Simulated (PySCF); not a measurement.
Geometry relaxation of CH7NOSi

System: CH7NOSi, SMILES CO[SiH2]N.
Method: PBE0-D3(BJ)/def2-SVPD geometry optimisation, gas phase (PySCF 2.14.0).

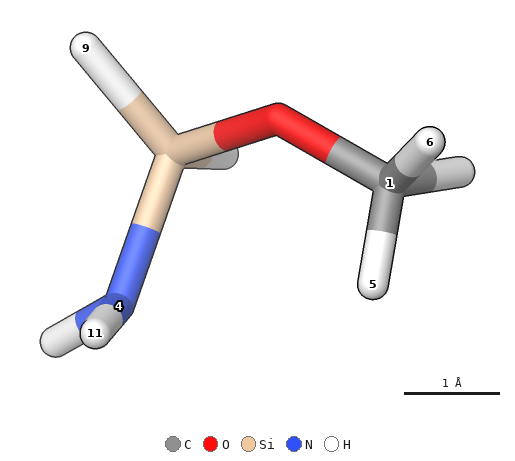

Figure 1. The structure as given in the input (stick view, seen at a tilt; atoms are numbered from 1 in the order of the input). Bond lengths as drawn: C–H 1.09 Å, C–O 1.39 Å, H–N 1.01 Å, H–Si 1.46 Å, N–Si 1.73 Å and O–Si 1.62 Å.

Input file
```
{"job": {"xc": "PBE0", "basis": "def2-SVPD", "d3": "d3bj", "grid": 2, "kind": "geom"}, "charge": 0, "multiplicity": 1}
C      1.534147    -0.795931     0.259038
O      0.777005     0.291555     0.690587
Si    -0.473036     1.011836    -0.049945
N     -1.697617    -0.157821    -0.394051
H      0.895658    -1.634427    -0.028011
H      2.184822    -1.103068     1.079648
H      2.150705    -0.518651    -0.599901
H     -0.146103     1.554978    -1.369418
H     -0.745303     2.018784     0.969598
H     -2.520463     0.134852    -0.894282
H     -1.959814    -0.802106     0.336736
```

The first line tells a small driver script what to run in PySCF; the rest is the geometry in Å.

Machine: 1 CPU thread, shared host.

Run as:
```bash
OMP_NUM_THREADS=1 python <driver script> task.json out
```

Output
```
step   0  E = -461.31572927  max force = 0.019049
step   1  E = -461.32026998  max force = 0.003269
step   2  E = -461.32068233  max force = 0.001843
step   3  E = -461.32108842  max force = 0.003519
step   4  E = -461.32141460  max force = 0.003938
step   5  E = -461.32190701  max force = 0.003080
step   6  E = -461.32222933  max force = 0.003433
step   7  E = -461.32245635  max force = 0.002037
step   8  E = -461.32254429  max force = 0.001752
step   9  E = -461.32260789  max force = 0.001030
step  10  E = -461.32264029  max force = 0.001171
step  11  E = -461.32266599  max force = 0.001028
step  12  E = -461.32269102  max force = 0.000964
step  13  E = -461.32270944  max force = 0.000772
step  14  E = -461.32271896  max force = 0.000499
step  15  E = -461.32272334  max force = 0.000408
optimisation converged
```

Trajectory as extended XYZ (Å, eV, eV/Å), 16 frames, from step=0 to step=15
```
11
Properties=species:S:1:pos:R:3:forces:R:3 step=0 energy=-12553.04039
C     1.5341   -0.7959    0.2590   -0.0385   0.0976  -0.0046
O     0.7770    0.2916    0.6906    0.9795  -0.5242   0.6733
Si   -0.4730    1.0118   -0.0500   -0.7526   0.0104  -0.2719
N    -1.6976   -0.1578   -0.3941    0.0211  -0.0926   0.1827
H     0.8957   -1.6344   -0.0280   -0.1363  -0.3203  -0.0902
H     2.1848   -1.1031    1.0796    0.1888  -0.1406   0.1339
H     2.1507   -0.5187   -0.5999    0.2466  -0.0008  -0.2618
H    -0.1461    1.5550   -1.3694    0.1598   0.4264  -0.4645
H    -0.7453    2.0188    0.9696   -0.3941   0.6461   0.2138
H    -2.5205    0.1348   -0.8943   -0.1780   0.0153  -0.3023
H    -1.9598   -0.8021    0.3367   -0.0963  -0.1174   0.1917
11
Properties=species:S:1:pos:R:3:forces:R:3 step=1 energy=-12553.16395
C     1.5429   -0.8201    0.2036   -0.0071  -0.0155  -0.0151
O     0.8232    0.2656    0.7259   -0.0807   0.1681   0.0557
Si   -0.4749    1.0237   -0.0004    0.1333  -0.0517   0.0014
N    -1.6932   -0.1711   -0.2999   -0.1145   0.0728  -0.0293
H     0.8805   -1.6495   -0.0967   -0.0129   0.0325   0.0008
H     2.2267   -1.1850    0.9838   -0.0082  -0.0003  -0.0279
H     2.1454   -0.5240   -0.6724   -0.0201   0.0166   0.0035
H    -0.1131    1.6306   -1.3196   -0.0533  -0.0838  -0.0195
H    -0.8555    2.1197    0.9391    0.0896  -0.0905   0.0720
H    -2.4505    0.0398   -0.9397    0.0843  -0.0758  -0.0272
H    -2.0312   -0.7301    0.4749   -0.0103   0.0275  -0.0144
11
Properties=species:S:1:pos:R:3:forces:R:3 step=2 energy=-12553.17517
C     1.5370   -0.8107    0.2052   -0.0048  -0.0332  -0.0641
O     0.8263    0.2735    0.7408   -0.0014   0.0831   0.0948
Si   -0.4698    1.0187    0.0069    0.0103  -0.0083  -0.0474
N    -1.6926   -0.1714   -0.2977   -0.0371   0.0673   0.0657
H     0.8639   -1.6304   -0.0963    0.0059  -0.0048  -0.0026
H     2.2283   -1.1876    0.9719   -0.0035   0.0044  -0.0035
H     2.1279   -0.5069   -0.6757    0.0053  -0.0038  -0.0035
H    -0.1139    1.6020   -1.3227   -0.0300  -0.0281  -0.0216
H    -0.8298    2.1124    0.9534    0.0224  -0.0415   0.0465
H    -2.4306    0.0213   -0.9631    0.0616  -0.0489  -0.0583
H    -2.0464   -0.7212    0.4758   -0.0288   0.0137  -0.0060
11
Properties=species:S:1:pos:R:3:forces:R:3 step=3 energy=-12553.18622
C     1.5300   -0.7980    0.2018    0.0197  -0.0165  -0.0412
O     0.8318    0.2821    0.7672    0.1049  -0.0771   0.0374
Si   -0.4636    1.0127    0.0237   -0.1116   0.0259  -0.1080
N    -1.6949   -0.1668   -0.2831    0.0015   0.0387   0.1809
H     0.8484   -1.6080   -0.1057   -0.0013  -0.0093   0.0047
H     2.2305   -1.1922    0.9501    0.0075  -0.0025   0.0158
H     2.1093   -0.4809   -0.6823    0.0068  -0.0001   0.0003
H    -0.1167    1.5548   -1.3247    0.0055   0.0451   0.0019
H    -0.8017    2.1060    0.9755   -0.0401   0.0084   0.0050
H    -2.3801   -0.0210   -1.0116    0.0459  -0.0218  -0.0796
H    -2.0926   -0.6891    0.4878   -0.0388   0.0095  -0.0172
11
Properties=species:S:1:pos:R:3:forces:R:3 step=4 energy=-12553.19509
C     1.5294   -0.7898    0.1958    0.0126   0.0174  -0.0047
O     0.8379    0.2827    0.7882    0.1269  -0.1272  -0.0317
Si   -0.4601    1.0065    0.0393   -0.1294   0.0132  -0.0920
N    -1.7042   -0.1584   -0.2614   -0.0063   0.0334   0.2025
H     0.8414   -1.5914   -0.1187    0.0021  -0.0212   0.0039
H     2.2373   -1.1993    0.9286    0.0050  -0.0015   0.0182
H     2.0991   -0.4562   -0.6886    0.0114  -0.0064   0.0000
H    -0.1158    1.5187   -1.3214    0.0260   0.0728   0.0181
H    -0.7881    2.1022    0.9903   -0.0602   0.0264  -0.0170
H    -2.3203   -0.0724   -1.0570    0.0423  -0.0137  -0.0771
H    -2.1565   -0.6428    0.5034   -0.0304   0.0067  -0.0203
11
Properties=species:S:1:pos:R:3:forces:R:3 step=5 energy=-12553.20849
C     1.5341   -0.7812    0.1820   -0.0092   0.0744   0.0809
O     0.8485    0.2765    0.8131    0.0971  -0.1287  -0.1584
Si   -0.4586    0.9967    0.0641   -0.0657  -0.0271  -0.0091
N    -1.7323   -0.1332   -0.2227   -0.0495   0.0506   0.1323
H     0.8414   -1.5762   -0.1394    0.0049  -0.0283   0.0011
H     2.2533   -1.2066    0.8945    0.0050  -0.0088   0.0102
H     2.0900   -0.4234   -0.7017    0.0081  -0.0113  -0.0038
H    -0.1095    1.4753   -1.3073    0.0478   0.0746   0.0302
H    -0.7798    2.0953    1.0122   -0.0675   0.0253  -0.0302
H    -2.2008   -0.1846   -1.1149    0.0306  -0.0142  -0.0530
H    -2.2862   -0.5390    0.5187   -0.0016  -0.0066  -0.0002
11
Properties=species:S:1:pos:R:3:forces:R:3 step=6 energy=-12553.21726
C     1.5422   -0.7820    0.1737   -0.0284   0.0792   0.1059
O     0.8565    0.2706    0.8122    0.0242  -0.0738  -0.1765
Si   -0.4619    0.9932    0.0755    0.0205  -0.0416   0.0550
N    -1.7585   -0.1076   -0.2054   -0.0606   0.0532   0.0201
H     0.8522   -1.5846   -0.1367    0.0075  -0.0190  -0.0026
H     2.2722   -1.2020    0.8788    0.0034  -0.0044   0.0009
H     2.0861   -0.4223   -0.7168    0.0021  -0.0106  -0.0083
H    -0.0997    1.4757   -1.2913    0.0329   0.0417   0.0232
H    -0.7930    2.0863    1.0258   -0.0378   0.0068  -0.0166
H    -2.1269   -0.2621   -1.1321    0.0160  -0.0228  -0.0190
H    -2.3690   -0.4655    0.5148    0.0201  -0.0088   0.0178
11
Properties=species:S:1:pos:R:3:forces:R:3 step=7 energy=-12553.22344
C     1.5497   -0.7876    0.1688   -0.0189   0.0371   0.0780
O     0.8634    0.2676    0.7957   -0.0546  -0.0064  -0.1048
Si   -0.4672    0.9946    0.0809    0.0808  -0.0281   0.0764
N    -1.7827   -0.0796   -0.2028   -0.0421   0.0447  -0.0808
H     0.8674   -1.6087   -0.1109    0.0030   0.0000  -0.0026
H     2.2968   -1.1838    0.8705    0.0055   0.0012  -0.0076
H     2.0751   -0.4434   -0.7391   -0.0032  -0.0051  -0.0097
H    -0.0889    1.5038   -1.2717   -0.0011   0.0031   0.0040
H    -0.8158    2.0712    1.0430    0.0016  -0.0091   0.0054
H    -2.0716   -0.3266   -1.1379    0.0001  -0.0278   0.0130
H    -2.4260   -0.4079    0.5021    0.0289  -0.0096   0.0286
11
Properties=species:S:1:pos:R:3:forces:R:3 step=8 energy=-12553.22583
C     1.5508   -0.7920    0.1686   -0.0017   0.0019   0.0308
O     0.8658    0.2682    0.7826   -0.0630   0.0178  -0.0306
Si   -0.4696    0.9991    0.0824    0.0775  -0.0108   0.0519
N    -1.7935   -0.0611   -0.2108   -0.0318   0.0375  -0.0901
H     0.8731   -1.6269   -0.0814   -0.0006   0.0059   0.0005
H     2.3139   -1.1663    0.8652    0.0035   0.0057  -0.0073
H     2.0576   -0.4652   -0.7565   -0.0046  -0.0017  -0.0059
H    -0.0851    1.5310   -1.2595   -0.0107  -0.0091  -0.0036
H    -0.8275    2.0585    1.0595    0.0100  -0.0110   0.0091
H    -2.0400   -0.3643   -1.1414   -0.0053  -0.0214   0.0172
H    -2.4453   -0.3812    0.4897    0.0266  -0.0147   0.0280
11
Properties=species:S:1:pos:R:3:forces:R:3 step=9 energy=-12553.22756
C     1.5481   -0.7967    0.1711    0.0124  -0.0238  -0.0182
O     0.8658    0.2707    0.7707   -0.0335   0.0233   0.0388
Si   -0.4704    1.0061    0.0821    0.0371  -0.0006   0.0070
N    -1.7981   -0.0455   -0.2252   -0.0275   0.0346  -0.0529
H     0.8744   -1.6446   -0.0439   -0.0023   0.0064   0.0041
H     2.3300   -1.1459    0.8600    0.0015   0.0066  -0.0036
H     2.0324   -0.4909   -0.7734   -0.0046   0.0013  -0.0006
H    -0.0844    1.5619   -1.2496   -0.0104  -0.0124  -0.0052
H    -0.8355    2.0455    1.0772    0.0083  -0.0058   0.0051
H    -2.0188   -0.3877   -1.1486   -0.0014  -0.0100   0.0121
H    -2.4432   -0.3732    0.4783    0.0203  -0.0195   0.0134
11
Properties=species:S:1:pos:R:3:forces:R:3 step=10 energy=-12553.22845
C     1.5440   -0.7994    0.1740    0.0125  -0.0217  -0.0352
O     0.8644    0.2726    0.7678   -0.0005   0.0096   0.0602
Si   -0.4697    1.0112    0.0819   -0.0005   0.0006  -0.0227
N    -1.7981   -0.0366   -0.2369   -0.0258   0.0338  -0.0071
H     0.8718   -1.6540   -0.0171   -0.0006   0.0029   0.0049
H     2.3395   -1.1327    0.8549    0.0003   0.0046  -0.0003
H     2.0107   -0.5059   -0.7833   -0.0035   0.0015   0.0017
H    -0.0843    1.5790   -1.2447   -0.0021  -0.0085  -0.0033
H    -0.8379    2.0390    1.0877    0.0021   0.0009  -0.0006
H    -2.0090   -0.3941   -1.1566    0.0055  -0.0026   0.0014
H    -2.4310   -0.3793    0.4709    0.0127  -0.0210   0.0010
11
Properties=species:S:1:pos:R:3:forces:R:3 step=11 energy=-12553.22914
C     1.5389   -0.8009    0.1771    0.0072  -0.0043  -0.0315
O     0.8618    0.2729    0.7714    0.0202  -0.0122   0.0529
Si   -0.4686    1.0148    0.0828   -0.0234   0.0027  -0.0356
N    -1.7987   -0.0277   -0.2475   -0.0228   0.0278   0.0309
H     0.8684   -1.6608    0.0056    0.0014  -0.0024   0.0039
H     2.3477   -1.1218    0.8480    0.0006   0.0009   0.0017
H     1.9879   -0.5143   -0.7908   -0.0016   0.0004   0.0011
H    -0.0806    1.5879   -1.2406    0.0067  -0.0027  -0.0004
H    -0.8392    2.0357    1.0945   -0.0039   0.0072  -0.0060
H    -1.9987   -0.3972   -1.1647    0.0108   0.0015  -0.0117
H    -2.4187   -0.3889    0.4627    0.0049  -0.0188  -0.0052
11
Properties=species:S:1:pos:R:3:forces:R:3 step=12 energy=-12553.22983
C     1.5329   -0.8018    0.1807    0.0007   0.0194  -0.0140
O     0.8563    0.2698    0.7815    0.0236  -0.0341   0.0252
Si   -0.4676    1.0171    0.0850   -0.0275   0.0054  -0.0312
N    -1.8018   -0.0162   -0.2581   -0.0187   0.0125   0.0496
H     0.8665   -1.6678    0.0258    0.0027  -0.0068   0.0021
H     2.3561   -1.1115    0.8392    0.0013  -0.0025   0.0023
H     1.9623   -0.5166   -0.7964    0.0004  -0.0014  -0.0006
H    -0.0703    1.5897   -1.2357    0.0112   0.0027   0.0020
H    -0.8407    2.0358    1.0978   -0.0066   0.0106  -0.0092
H    -1.9855   -0.3986   -1.1734    0.0142   0.0047  -0.0183
H    -2.4081   -0.4002    0.4522   -0.0014  -0.0105  -0.0080
11
Properties=species:S:1:pos:R:3:forces:R:3 step=13 energy=-12553.23033
C     1.5286   -0.8023    0.1839   -0.0017   0.0319   0.0066
O     0.8481    0.2620    0.7952    0.0067  -0.0397  -0.0080
Si   -0.4676    1.0169    0.0879   -0.0099   0.0078  -0.0110
N    -1.8087   -0.0038   -0.2662   -0.0116  -0.0053   0.0381
H     0.8693   -1.6749    0.0365    0.0026  -0.0072   0.0005
H     2.3630   -1.1039    0.8318    0.0018  -0.0038   0.0014
H     1.9429   -0.5113   -0.7981    0.0010  -0.0023  -0.0017
H    -0.0546    1.5836   -1.2305    0.0090   0.0045   0.0026
H    -0.8424    2.0391    1.0963   -0.0048   0.0088  -0.0077
H    -1.9715   -0.4001   -1.1797    0.0115   0.0053  -0.0166
H    -2.4070   -0.4055    0.4414   -0.0046   0.0000  -0.0042
11
Properties=species:S:1:pos:R:3:forces:R:3 step=14 energy=-12553.23058
C     1.5282   -0.8026    0.1860    0.0007   0.0249   0.0145
O     0.8402    0.2525    0.8049   -0.0121  -0.0257  -0.0216
Si   -0.4684    1.0145    0.0898    0.0070   0.0045   0.0069
N    -1.8160    0.0040   -0.2694   -0.0008  -0.0111   0.0105
H     0.8764   -1.6802    0.0349    0.0009  -0.0040   0.0000
H     2.3662   -1.1015    0.8307    0.0011  -0.0019   0.0001
H     1.9386   -0.5027   -0.7950    0.0003  -0.0020  -0.0014
H    -0.0417    1.5744   -1.2272    0.0023   0.0024   0.0007
H    -0.8428    2.0432    1.0917   -0.0004   0.0029  -0.0025
H    -1.9657   -0.3988   -1.1827    0.0039   0.0036  -0.0043
H    -2.4147   -0.4031    0.4349   -0.0029   0.0062  -0.0029
11
Properties=species:S:1:pos:R:3:forces:R:3 step=15 energy=-12553.23070
C     1.5301   -0.8033    0.1877    0.0042   0.0092   0.0097
O     0.8341    0.2443    0.8093   -0.0210  -0.0079  -0.0159
Si   -0.4694    1.0119    0.0905    0.0158   0.0037   0.0125
N    -1.8221    0.0094   -0.2717    0.0066  -0.0091  -0.0087
H     0.8845   -1.6848    0.0309    0.0000  -0.0002   0.0005
H     2.3681   -1.1004    0.8333    0.0005   0.0001  -0.0006
H     1.9415   -0.4970   -0.7909   -0.0010  -0.0009  -0.0002
H    -0.0337    1.5683   -1.2251   -0.0015  -0.0004  -0.0005
H    -0.8429    2.0445    1.0888    0.0017  -0.0012   0.0016
H    -1.9632   -0.3995   -1.1839   -0.0031   0.0009   0.0001
H    -2.4266   -0.3937    0.4298   -0.0022   0.0059   0.0015
```

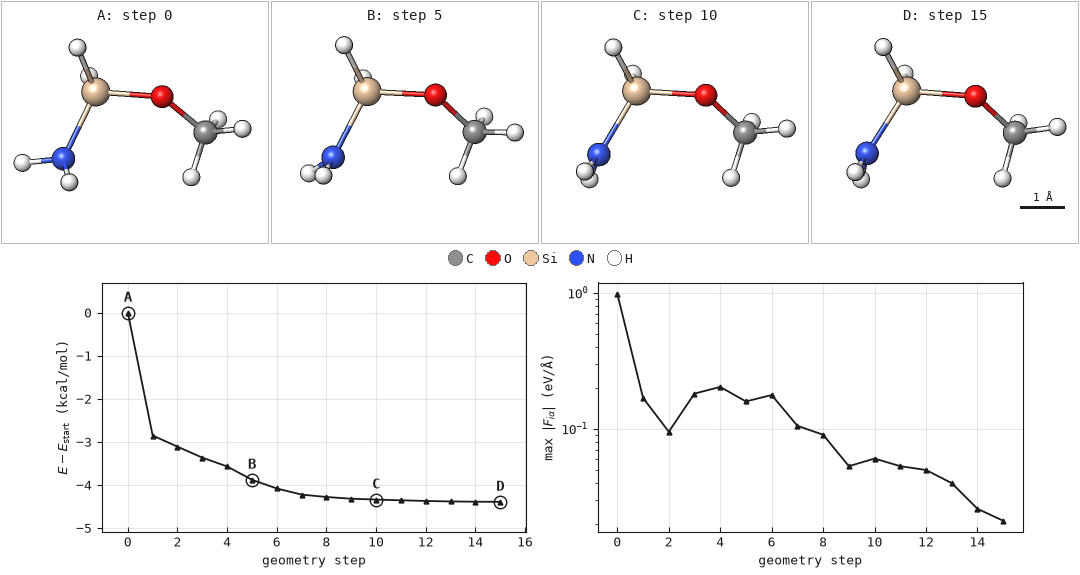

Figure 2. Frames of the relaxation (ball-and-stick view, seen at a tilt) above the curves, on which the letters mark them (steps are counted from 0).

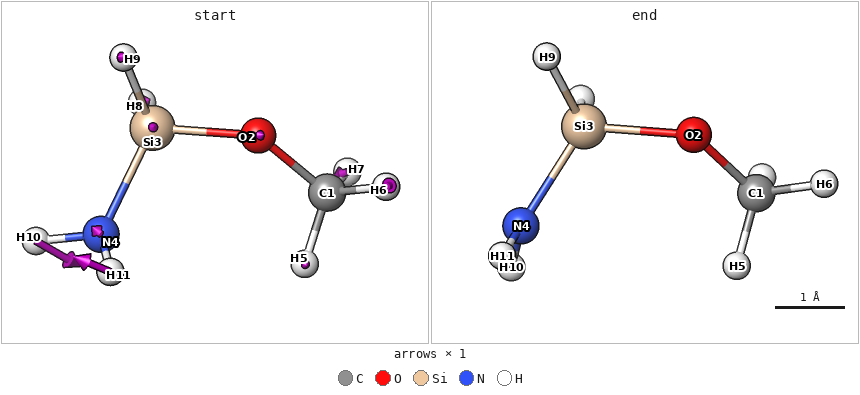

Figure 3. Before (left) and after (right) the relaxation, at one scale (ball-and-stick view, seen at a tilt). The pink arrows give the displacements, at true length. H10 moves most after the best rigid fit: 0.85 Å. Largest moves by element: H 0.85 Å, N 0.23 Å, O 0.13 Å, Si 0.12 Å, C 0.05 Å. Among the contacts that change: O2–Si3 1.622 → 1.675 Å, Si3–H8 1.464 → 1.493 Å, Si3–H9 1.459 → 1.484 Å, C1–H5 1.092 → 1.104 Å. Among the angles that change: N4–Si3–H9 118.3° → 110.4°, O2–Si3–N4 109.7° → 115.8°, C1–O2–Si3 128.6° → 122.6°. After 15 geometry steps the energy has fallen by 4.39 kcal/mol. The largest force component goes from 0.98 to 0.021 eV/Å. (Atoms are counted from 1 in the order of the input.)

Results in brief

```json
{"quantity": "outcome", "value": "converged"}
{"quantity": "total energy", "value": "−461.322723 hartree"}
{"quantity": "dipole moment", "value": "1.97 D"}
{"quantity": "point group", "value": "C1"}
{"quantity": "wall time", "value": "1.9 min"}
{"quantity": "peak memory", "value": "0.57 GiB"}
```

Hardware: one thread of Arm Neoverse V1. The machine was shared with other jobs.
